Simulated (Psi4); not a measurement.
# AgCl (silver chloride) at CCSD/def2-TZVP (core potential, sweep point 8)

What is the electronic atomisation energy of AgCl (silver chloride) at CCSD/def2-TZVP (core potential, sweep point 8)? 

Program for the calculation: Psi4 1.11.

## 1. The system as given

AgCl has 2 atoms, charge 0, and is taken as a singlet. As SMILES, `[Cl][Ag]`. The shape is that of a PBE0-D4/def2-TZVP optimisation.

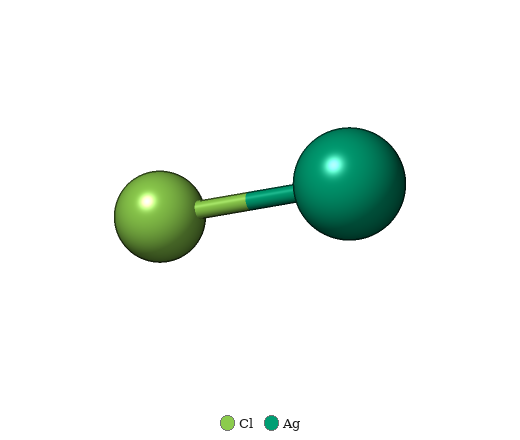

The structure, seen from a chosen angle (chlorine green, silver teal).

## 2. The energy at CCSD/def2-TZVP (core potential, sweep point 8)

agcl.in reads:

```
memory 1600 MB

molecule system {
  0 1
  Cl     0.987600    -0.377500     0.491000
  Ag    -0.958100     0.317400    -0.487000
  symmetry c1
}

set {
  basis           def2-TZVP
  reference       rhf
  puream          true
  scf_type        pk
  num_frozen_docc 5
}

result, w = energy("ccsd", return_wfn=True)
```

Run with:

```sh
$ psi4 -n 1 agcl.in agcl.out
```

agcl.out:

```text
Psi4 1.11 release

   => Loading Basis Set <=

    Name: DEF2-TZVP
    Role: ORBITAL
    Keyword: BASIS

    !!!  WARNING: ECP capability is in beta. Please check occupations closely.  !!!

         ---------------------------------------------------------
                                   SCF
                              RHF Reference
                        1 Threads,   1525 MiB Core
         ---------------------------------------------------------

  ==> Geometry <==

    Molecular point group: c1
    Full point group: C_inf_v

[... 92 lines left out ...]
   @RHF iter SAD:  -605.14926674647484   -6.05149e+02   0.00000e+00
[... 7 lines left out ...]
   @RHF iter   8:  -605.67118033053089   -7.89247e-07   1.99065e-06 DIIS
[... 38 lines left out ...]
    Nuclear Repulsion Energy =             74.7748555939530348
[... 102 lines left out ...]
	Frozen core energy     =   -488.72346337607274
[... 64 lines left out ...]
    Iterations converged.
[... 28 lines left out ...]
    Opposite-spin MP2 correlation energy      =   -0.444219313008898
    Same-spin MP2 correlation energy          =   -0.210107201669068
    Singles MP2 correlation energy            =   -0.000000000000000
    MP2 correlation energy                    =   -0.654326514677966
      * MP2 total energy                      = -606.325506887293159

    Opposite-spin CCSD correlation energy     =   -0.456492230188542
    Same-spin CCSD correlation energy         =   -0.187935492073021
    Singles CCSD correlation energy           =    0.000000000000000
    CCSD correlation energy                   =   -0.644427722261563
      * CCSD total energy                     = -606.315608094876666

    Psi4 run time: 0:00:16.10
```

Run time: 17 s. Hardware: 1 thread of AMD EPYC 7R43 (Zen 3), shared host; peak memory 0.4 GiB.

## 3. The Ag atom at the same level

ag.dat reads:

```
memory 1600 MB

molecule mol {
  0 2
  Ag     0.000000     0.000000     0.000000
  symmetry c1
}

set {
  reference uhf
  puream true
  scf_type pk
  num_frozen_docc 0
  maxiter 150
}

energy("ccsd/def2-TZVP")
print_variables()
```

Run the same way, it converges to -146.54930 Eh (log not shown).

## 4. The Cl atom

calc.inp reads:

```
memory 1600 mb

molecule system {
  0 2
  Cl     0.000000     0.000000     0.000000
  symmetry c1
}

set globals {
  reference       uhf
  puream          true
  scf_type        pk
  num_frozen_docc 5
  maxiter         150
}

result, w = energy('ccsd/def2-TZVP', return_wfn=True)
```

Run the same way, it converges to -459.65631 Eh (log not shown).

## 5. Outcome

At CCSD/def2-TZVP (core potential, sweep point 8), 5 core orbitals frozen:

| quantity | value |
| --- | --- |
| molecule: total energy | -606.31561 Eh |
| molecule: HOMO energy (Hartree–Fock orbitals) | -10.33 eV |
| molecule: LUMO energy (Hartree–Fock orbitals) | -0.50 eV |
| molecule: HOMO–LUMO gap (Hartree–Fock orbitals) | 9.83 eV |
| molecule: correlation energy (5 core orbitals frozen) | -644.4 mEh |
| molecule: T1 diagnostic | 0.017 |
| Ag atom: total energy | -146.54930 Eh |
| Ag atom: HOMO energy (Hartree–Fock orbitals) (highest over α and β) | -6.47 eV |
| Ag atom: LUMO energy (Hartree–Fock orbitals) (lowest over α and β) | 0.36 eV |
| Ag atom: correlation energy | -432.3 mEh |
| Ag atom: ⟨S²⟩ | 0.752 |
| Ag atom: T1 diagnostic | 0.018 |
| Cl atom: total energy | -459.65631 Eh |
| Cl atom: HOMO energy (Hartree–Fock orbitals) (highest over α and β) | -13.05 eV |
| Cl atom: LUMO energy (Hartree–Fock orbitals) (lowest over α and β) | -0.93 eV |
| Cl atom: correlation energy (5 core orbitals frozen) | -179.5 mEh |
| Cl atom: ⟨S²⟩ | 0.760 |
| Cl atom: T1 diagnostic | 0.010 |
| electronic atomisation energy | 2.993 eV |

In words: Taking the molecule apart into free atoms costs 2.99 eV (289 kJ/mol), before zero-point energy and without spin-orbit coupling.
